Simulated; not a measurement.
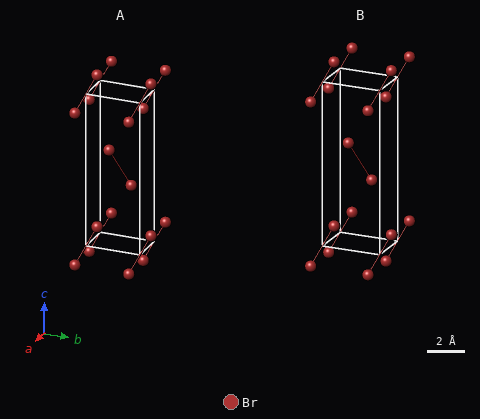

Two geometries of crystalline Br (built on the solid type), drawn at one scale. One is the start of a relaxation, the other its converged end. Style: ball-and-stick. Shown: the cell of the calculation, slightly off an axis.

These are results of an electronic-structure code, DFT LDA, scalar-relativistic, plane waves, PAW, not measurements. (plane-wave cutoff 600 eV; k-point mesh 12 × 12 × 6; occupations gaussian; smearing width 0.05 eV; no spin polarisation; cell and atoms relaxed; force threshold 0.01 eV/Å; at most 60 steps)

Which geometry has the lower energy?

Structure A is the relaxed one. The largest moves relative to the cell, 0.040 Å, are those of Br atoms. The drawn cell changes as follows: a = b 3.949 → 3.860 Å (−2.3 %), c 9.094 → 8.416 Å (−7.5 %), γ 66.4° → 61.1°; the volume changes by −15.5 %. Some distances before and after: Br–Br 3.672 → 3.344 Å, Br–Br 3.238 → 2.928 Å, Br–Br 2.522 → 2.400 Å. The space group stays Cmce (No. 64). Over 7 accepted moves (8 points after the start) the energy falls by 0.545 eV per cell of the calculation. The largest force component goes from 0.63 to 0.0051 eV/Å. Pressure: −5.42 GPa at the start and 0.00 GPa at the end. At 1 point the geometry stayed and the basis and grid were re-selected for the new cell (energy shift of 0.3 meV per cell of the calculation at most each time). The run took of the order of 10 core-minutes on a shared host.
